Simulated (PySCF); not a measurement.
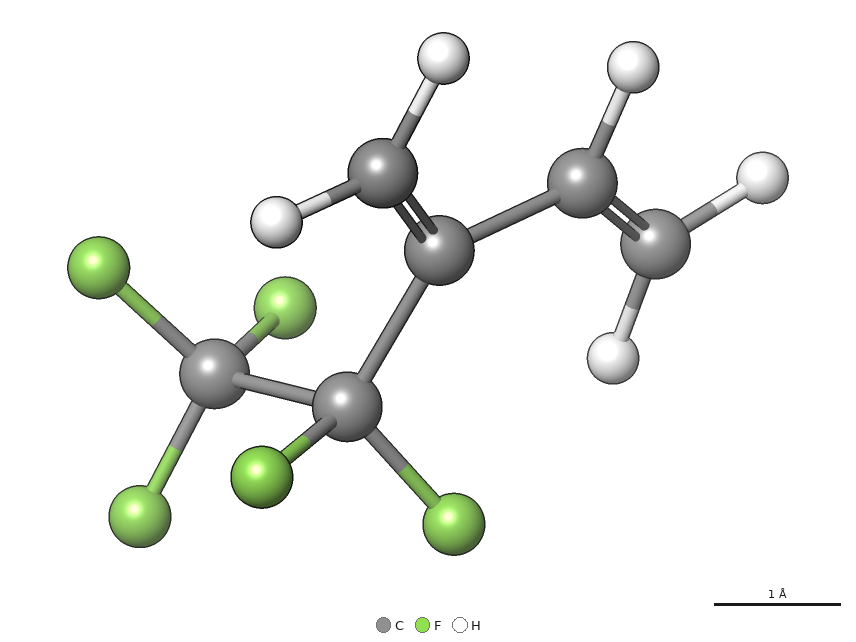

Rendered structure (ball-and-stick style).

The computed structure is the end point of a PBE0-D3(BJ)/def2-SVP optimisation. No frequency run is at hand to confirm it as a minimum.

> Count the atoms of each element.

C₆H₅F₅, 16 atoms: 6 carbon, 5 hydrogen and 5 fluorine.

> How many bonds of each kind are drawn?

5 C–C, 5 C–F, 5 C–H.

> Does it have rings?

It has no ring.

More results for the same structure follow; atom numbers are the same in all pictures, views and colours differ.

## Symmetry

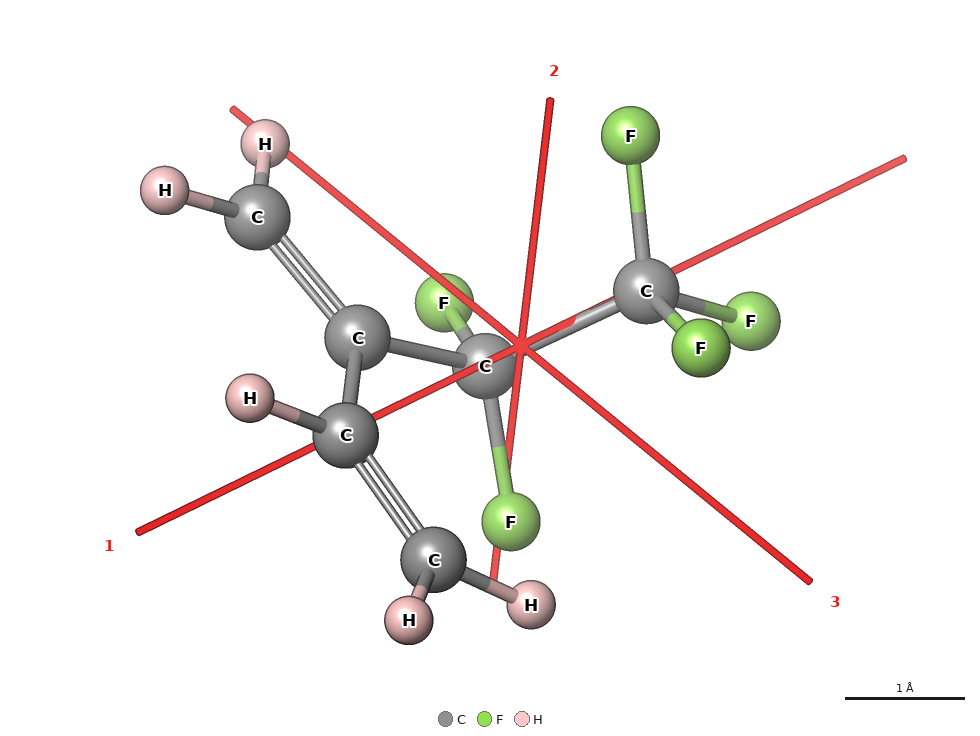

The three principal axes of inertia are drawn and numbered. Atoms fade into the background with distance from the viewer. No frequency run is at hand to confirm it as a minimum. Masses are those of the most abundant isotopes; constants are for the rigid equilibrium geometry.

> Which line is the a axis (least moment of inertia), which b and which c?

a is line 1, b is line 3, c is line 2; the moments are 338, 491, 562 u Å².

> Classify the rotor and give the rotational constants (cm⁻¹).

An asymmetric top (C1): A = 0.0498, B = 0.0343, C = 0.0300 cm⁻¹. Ray's parameter κ is −0.57, nearer the prolate limit.

## NMR shielding

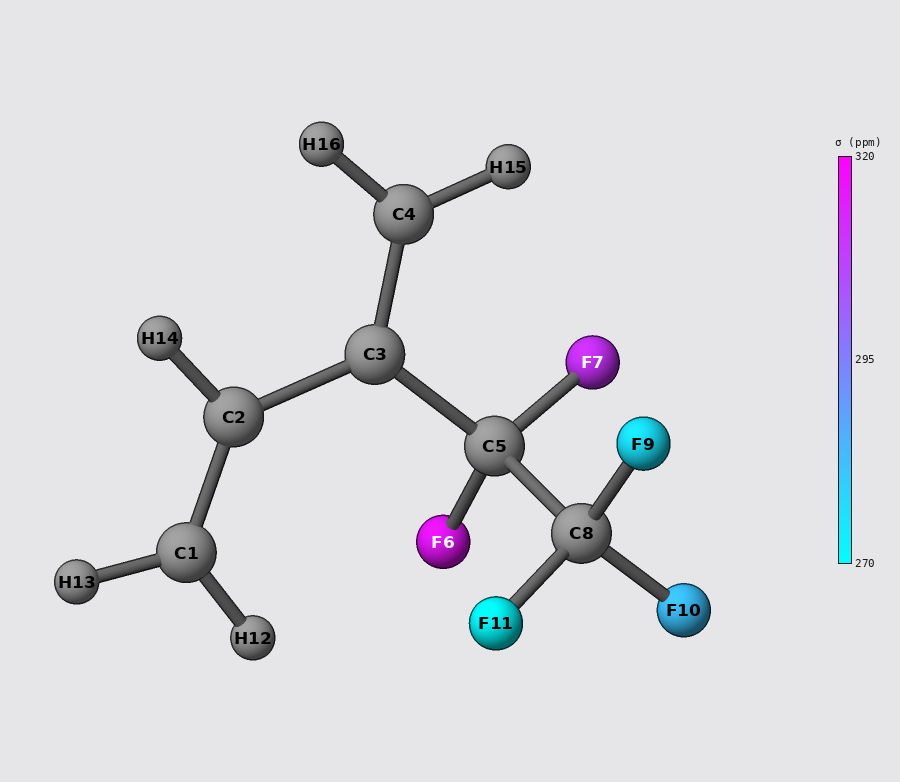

Atoms are coloured by their isotropic NMR shieldings (F only, the others grey). No frequency run is at hand to confirm it as a minimum. Properties computed with GIAO PBE0/pcSseg-1 NMR shielding, non-relativistic, IEF-PCM water (PySCF 2.14.0).

> Which F atom is the most shielded (lowest chemical shift)?

F6 (316.0 ppm).

> Which F atom is the least shielded (highest chemical shift)?

F11 (270.5 ppm).

> How wide is the range of F shifts?

45.5 ppm.

List the isotropic NMR shieldings of the F atoms.

| atom | σ (ppm) |
| --- | --- |
| F6 | 316.0 |
| F7 | 310.1 |
| F9 | 275.0 |
| F10 | 281.6 |
| F11 | 270.5 |

## Electronic properties

No frequency run is at hand to confirm it as a minimum. Properties computed with PBE0/pcSseg-1 in water (IEF-PCM) (PySCF 2.14.0).

Predict the main results.

- dipole moment: 2.84 D
- HOMO energy (Kohn–Sham orbital): −7.23 eV
- LUMO energy (Kohn–Sham orbital): −1.37 eV
- HOMO–LUMO gap: 5.86 eV

## Charges

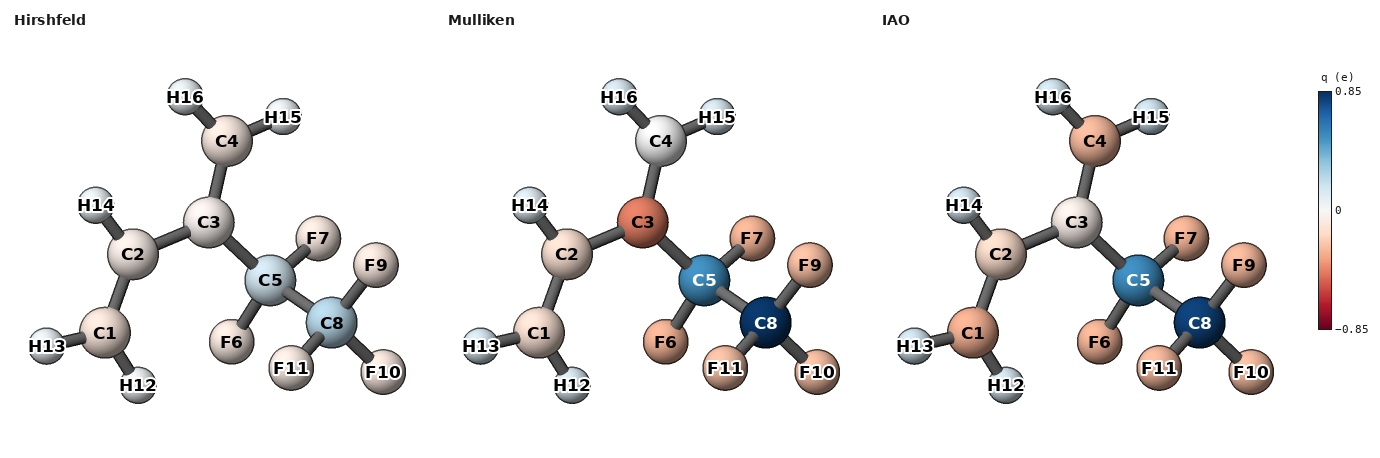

Atomic charges of one calculation by 3 schemes, on one colour scale. No frequency run is at hand to confirm it as a minimum. Level of theory: PBE0/pcSseg-1 in benzene (IEF-PCM) (PySCF 2.14.0).

> On which atom do the schemes disagree most?

On C8 (from 0.24 to 0.82 e).

List the charges (e), one line for each set of equivalent atoms.

```json
{"atom": "C1", "Hirshfeld": "−0.10", "Mulliken": "−0.12", "IAO": "−0.30"}
{"atom": "C2", "Hirshfeld": "−0.06", "Mulliken": "−0.13", "IAO": "−0.15"}
{"atom": "C3", "Hirshfeld": "−0.04", "Mulliken": "−0.43", "IAO": "−0.05"}
{"atom": "C4", "Hirshfeld": "−0.08", "Mulliken": "0.00", "IAO": "−0.27"}
{"atom": "C5", "Hirshfeld": "0.16", "Mulliken": "0.52", "IAO": "0.53"}
{"atom": "F6", "Hirshfeld": "−0.07", "Mulliken": "−0.28", "IAO": "−0.28"}
{"atom": "F7", "Hirshfeld": "−0.08", "Mulliken": "−0.28", "IAO": "−0.28"}
{"atom": "C8", "Hirshfeld": "0.24", "Mulliken": "0.82", "IAO": "0.79"}
{"atom": "F9", "Hirshfeld": "−0.08", "Mulliken": "−0.25", "IAO": "−0.27"}
{"atom": "F10", "Hirshfeld": "−0.09", "Mulliken": "−0.25", "IAO": "−0.26"}
{"atom": "F11", "Hirshfeld": "−0.07", "Mulliken": "−0.25", "IAO": "−0.27"}
{"atom": "H12", "Hirshfeld": "0.03", "Mulliken": "0.14", "IAO": "0.16"}
{"atom": "H13", "Hirshfeld": "0.06", "Mulliken": "0.14", "IAO": "0.16"}
{"atom": "H14", "Hirshfeld": "0.05", "Mulliken": "0.11", "IAO": "0.16"}
{"atom": "H15", "Hirshfeld": "0.05", "Mulliken": "0.14", "IAO": "0.17"}
{"atom": "H16", "Hirshfeld": "0.06", "Mulliken": "0.14", "IAO": "0.17"}
```

Mulliken values depend strongly on the basis set and can even reverse the polarity of a bond.

Wall time of the runs with 16 atoms in the input: PBE0/pcSseg-1 NMR shielding (2 runs), 47 to 50 s each; PBE0-D3(BJ)/def2-SVP geometry optimisation, 3.6 min. They ran on one thread (processor not recorded). The times give a sense of scale, and aren't a controlled comparison.
